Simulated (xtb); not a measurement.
## CH5AlOS: property calculation

System: CH5AlOS.
Method: GFN2-xTB, ALPB solvent methanol (xtb 6.7.1 later snapshot).

The geometry comes from this level: GFN2-xTB.

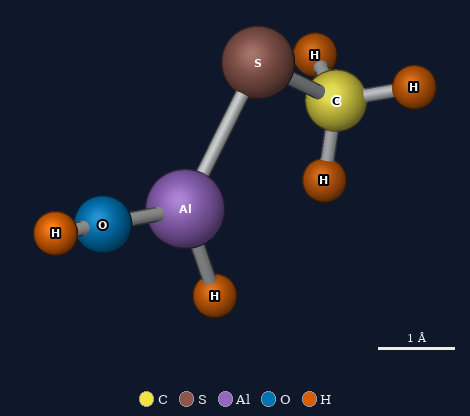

The structure (ball-and-stick view, seen at a tilt). Sticks mark near contacts.

The input (start.xyz):
```
9
start
C      0.135990     0.932270    -1.559530
S      0.234030     1.315550     0.230360
Al    -0.109250    -0.723560     0.987850
O     -0.145090    -1.054020     2.588160
H     -0.045130    -0.135100    -1.710520
H     -0.676480     1.512010    -1.986870
H      1.076550     1.219130    -2.019450
H     -0.311180    -1.822550    -0.046070
H     -0.159450    -1.243720     3.516060
```

File .CHRG:
```
0
```

File .UHF:
```
0
```

Launched with:
```bash
xtb start.xyz --alpb methanol --esp --gfn2 -P 1 > xtb.out
```

The program's output:
```
* xtb version 6.7.1
   ID    Z sym.   atoms
    1    6 C      1
    2   16 S      2
    3   13 Al     3
    4    8 O      4
    5    1 H      5-9

           -------------------------------------------------
          |                Calculation Setup                |
           -------------------------------------------------

          program call               : xtb start.xyz --alpb methanol --esp --gfn2 -P 1
          coordinate file            : start.xyz
          omp threads                :                     1

           -------------------------------------------------
          |                 G F N 2 - x T B                 |
           -------------------------------------------------

      * Hamiltonian:
        H0-scaling (s, p, d)           1.850000    2.230000    2.230000
        zeta-weighting                 0.500000
      * Dispersion:
        s8                             2.700000
        a1                             0.520000
        a2                             5.000000
        s9                             5.000000
      * Repulsion:
        kExp                           1.500000    1.000000
        rExp                           1.000000
      * Coulomb:
        alpha                          2.000000
        third order                    shell-resolved
        anisotropic                    true
        a3                             3.000000
        a5                             4.000000
        cn-shift                       1.200000
        cn-exp                         4.000000
        max-rad                        5.000000

      * Solvation model:               ALPB
        Solvent                        methanol
        Parameter file                 internal GFN2-xTB/ALPB
        Dielectric constant                3.2700E+01
        Reference state                gsolv [1 M gas/solution]
        Free energy shift                  3.9449E-03 Eh       2.4755E+00 kcal/mol
        Temperature                        2.9815E+02 K
        Density                            7.9200E-01 kg/L
        Solvent mass                       3.2040E+01 g/mol
        Interaction kernel             P16
        Born radius scaling (c1)           1.6600E+00
        Born radii integrator          GBOBC
        Born offset                        0.0000E+00 a0       0.0000E+00 AA
        H-bond correction              true
        Ion screening                  false
        Surface tension                    1.0000E-05 Eh       1.5569E+01 dyn/cm
        Grid points                               230 per atom

          ...................................................
          :                      SETUP                      :
          :.................................................:
          :  # basis functions                  33          :
          :  # atomic orbitals                  31          :
          :  # shells                           15          :
          :  # electrons                        24          :
          :  max. iterations                   250          :
          :  Hamiltonian                  GFN2-xTB          :
          :  restarted?                      false          :
          :  GBSA solvation                   true          :
          :  PC potential                    false          :
          :  electronic temp.          300.0000000     K    :
          :  accuracy                    1.0000000          :
          :  -> integral cutoff          0.2500000E+02      :
          :  -> integral neglect         0.1000000E-07      :
          :  -> SCF convergence          0.1000000E-05 Eh   :
          :  -> wf. convergence          0.1000000E-03 e    :
          :  Broyden damping             0.4000000          :
          :  net charge                          0          :
          :  unpaired electrons                  0          :
          ...................................................

 iter      E             dE          RMSdq      gap      omega  full diag
   1    -13.2350193 -0.132350E+02  0.165E+01    4.33       0.0  T
   2    -13.2892622 -0.542430E-01  0.869E+00    3.89       1.0  T
   3    -13.2948516 -0.558934E-02  0.219E+00    3.69       1.0  T
   4    -13.2967771 -0.192555E-02  0.102E+00    3.75       1.0  T
   5    -13.2971044 -0.327321E-03  0.355E-01    3.77       1.0  T
   6    -13.2971241 -0.196949E-04  0.162E-01    3.76       1.0  T
   7    -13.2971274 -0.324521E-05  0.608E-02    3.77       1.0  T
   8    -13.2971283 -0.921259E-06  0.167E-02    3.77       2.0  T
   9    -13.2971289 -0.551509E-06  0.932E-03    3.77       3.6  T
  10    -13.2971289 -0.297760E-07  0.287E-03    3.77      11.6  T
  11    -13.2971289 -0.652909E-08  0.174E-03    3.77      19.2  T
  12    -13.2971289 -0.347418E-08  0.335E-04    3.77      99.4  T
  13    -13.2971289  0.424958E-10  0.187E-04    3.77     178.1  T

   *** convergence criteria satisfied after 13 iterations ***

         #    Occupation            Energy/Eh            Energy/eV
      -------------------------------------------------------------
         1        2.0000           -0.7022702             -19.1097
       ...           ...                  ...                  ...
         6        2.0000           -0.4963907             -13.5075
         7        2.0000           -0.4830998             -13.1458
         8        2.0000           -0.4824668             -13.1286
         9        2.0000           -0.4720923             -12.8463
        10        2.0000           -0.4589904             -12.4898
        11        2.0000           -0.3961736             -10.7804
        12        2.0000           -0.3749833             -10.2038 (HOMO)
        13                         -0.2363866              -6.4324 (LUMO)
        14                         -0.1962085              -5.3391
        15                         -0.1768210              -4.8115
        16                         -0.0932065              -2.5363
        17                         -0.0908273              -2.4715
       ...                                ...                  ...
        31                          1.1616682              31.6106
      -------------------------------------------------------------
                  HL-Gap            0.1385967 Eh            3.7714 eV
             Fermi-level           -0.3056849 Eh           -8.3181 eV

 SCC (total)                   0 d,  0 h,  0 min,  0.006 sec
 SCC setup                      ...        0 min,  0.000 sec (  4.380%)
 Dispersion                     ...        0 min,  0.000 sec (  0.630%)
 classical contributions        ...        0 min,  0.000 sec (  0.149%)
 integral evaluation            ...        0 min,  0.001 sec ( 12.131%)
 iterations                     ...        0 min,  0.003 sec ( 59.671%)
 molecular gradient             ...        0 min,  0.001 sec ( 21.573%)
 printout                       ...        0 min,  0.000 sec (  1.192%)

         :::::::::::::::::::::::::::::::::::::::::::::::::::::
         ::                     SUMMARY                     ::
         :::::::::::::::::::::::::::::::::::::::::::::::::::::
         :: total energy             -13.183596878147 Eh    ::
         :: w/o Gsasa/hb/shift       -13.171685077193 Eh    ::
         :: gradient norm              0.008258287670 Eh/a0 ::
         :: HOMO-LUMO gap              3.771407605586 eV    ::
         ::.................................................::
         :: SCC energy               -13.297129511253 Eh    ::
         :: -> isotropic ES            0.063055158860 Eh    ::
         :: -> anisotropic ES          0.001989000294 Eh    ::
         :: -> anisotropic XC          0.001597918383 Eh    ::
         :: -> dispersion             -0.004597342794 Eh    ::
         :: -> Gsolv                  -0.016256908939 Eh    ::
         ::    -> Gelec               -0.004345107985 Eh    ::
         ::    -> Gsasa               -0.009919413069 Eh    ::
         ::    -> Ghb                 -0.005937307702 Eh    ::
         ::    -> Gshift               0.003944919816 Eh    ::
         :: repulsion energy           0.113532633106 Eh    ::
         :: add. restraining           0.000000000000 Eh    ::
         :: total charge              -0.000000000000 e     ::
         :::::::::::::::::::::::::::::::::::::::::::::::::::::

           -------------------------------------------------
          |                Property Printout                |
           -------------------------------------------------

    * Orbital Energies and Occupations

         #    Occupation            Energy/Eh            Energy/eV
      -------------------------------------------------------------
         1        2.0000           -0.7022702             -19.1097
         2        2.0000           -0.6853409             -18.6491
         3        2.0000           -0.6003266             -16.3357
         4        2.0000           -0.5823805             -15.8474
         5        2.0000           -0.5029903             -13.6871
         6        2.0000           -0.4963907             -13.5075
         7        2.0000           -0.4830998             -13.1458
         8        2.0000           -0.4824668             -13.1286
         9        2.0000           -0.4720923             -12.8463
        10        2.0000           -0.4589904             -12.4898
        11        2.0000           -0.3961736             -10.7804
        12        2.0000           -0.3749833             -10.2038 (HOMO)
        13                         -0.2363866              -6.4324 (LUMO)
        14                         -0.1962085              -5.3391
        15                         -0.1768210              -4.8115
        16                         -0.0932065              -2.5363
        17                         -0.0908273              -2.4715
        18                         -0.0557793              -1.5178
        19                         -0.0113947              -0.3101
        20                          0.0152750               0.4157
        21                          0.0347006               0.9443
        22                          0.0793349               2.1588
        23                          0.1067997               2.9062
       ...                                ...                  ...
        31                          1.1616682              31.6106
      -------------------------------------------------------------
                  HL-Gap            0.1385967 Eh            3.7714 eV
             Fermi-level           -0.3056849 Eh           -8.3181 eV

     #   Z          covCN         q      C6AA      α(0)
     1   6          3.751    -0.057    21.664     6.638
     2  16          1.807    -0.305   154.256    20.905
     3  13          2.469     0.407    95.677    20.174
     4   8          1.542    -0.500    22.982     6.467
     5   1          0.924     0.075     2.032     2.229
     6   1          0.925     0.077     2.012     2.218
     7   1          0.925     0.077     2.009     2.217
     8   1          0.886    -0.157     8.096     4.454
     9   1          0.807     0.384     0.514     1.126

 Mol. C6AA /au·bohr⁶  :       1522.064716
 Mol. C8AA /au·bohr⁸  :      64136.387505
 Mol. α(0) /au        :         66.427740

Wiberg/Mayer (AO) data.
largest (>0.10) Wiberg bond orders for each atom

 ---------------------------------------------------------------------------
     #   Z sym  total        # sym  WBO       # sym  WBO       # sym  WBO
 ---------------------------------------------------------------------------
     1   6      3.969 --     6      0.982     7      0.982     2      0.972
                             5      0.950
     2  16      2.258 --     3      1.157     1      0.972
     3  13      3.609 --     4      1.442     2      1.157     8      0.860
     4   8      2.302 --     3      1.442     9      0.808
     5   1      0.994 --     1      0.950
     6   1      0.994 --     1      0.982
     7   1      0.994 --     1      0.982
     8   1      0.975 --     3      0.860
     9   1      0.851 --     4      0.808
 ---------------------------------------------------------------------------

Topologies differ in total number of bonds
Writing topology from bond orders to xtbtopo.mol

molecular dipole:
                 x           y           z       tot (Debye)
 q only:       -0.067      -0.401       0.089
   full:       -0.134      -0.777       0.049       2.009
molecular quadrupole (traceless):
                xx          xy          yy          xz          yz          zz
 q only:       -3.084      -0.725      -6.579      -0.731      -5.523       9.663
  q+dip:       -2.749      -1.095      -8.203      -0.848      -6.240      10.951
   full:       -0.435      -1.730      -9.430      -1.001      -6.933       9.865

 ESP plotting routine
 writing <xtb_esp.dat> and <xtb_esp_profile.dat>
 generated          287  surface points
 computing CAO density maxtrix ...
 computing primitive pair data ...
 number of prim pairs        5009
         287  points read.
 computing ESP ...
maximum/minimum/av ESP value :    0.071040   -0.053453    0.014851

           -------------------------------------------------
          | TOTAL ENERGY              -13.183596878147 Eh   |
          | GRADIENT NORM               0.008258287670 Eh/α |
          | HOMO-LUMO GAP               3.771407605586 eV   |
           -------------------------------------------------

------------------------------------------------------------------------
------------------------------------------------------------------------
 total:
 *  cpu-time:     0 d,  0 h,  0 min,  0.646 sec
 * ratio c/w:     1.000 speedup
 SCF:
 *  cpu-time:     0 d,  0 h,  0 min,  0.006 sec
 * ratio c/w:     1.000 speedup
```

Standard error:
```
normal termination of xtb
```

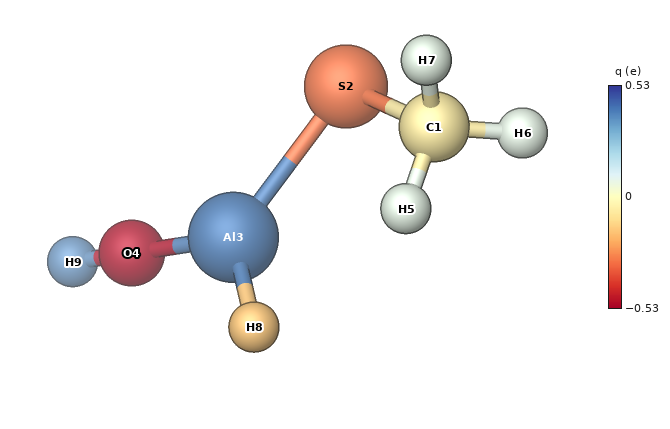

Mulliken charges, as the colour of each atom (ball-and-stick view, seen at a tilt; atoms are numbered from 1 in the order of the input). By element: C −0.06, S −0.30, Al +0.41, O −0.50 and H −0.16 to +0.38 e.

Key numbers:

- outcome: converged
- electrons treated: 24
- total energy: −13.183597 hartree
- dispersion energy: −0.004597 hartree
- solvation energy: −0.016257 hartree
- basis functions: 33
- HOMO: −10.20 eV
- LUMO: −6.43 eV
- dipole moment: 2.01 D
- hardware: 1 thread of Arm Neoverse V1, 24 GiB of memory available, shared host
- wall time: 0.66 s
- peak memory: 0.072 GiB
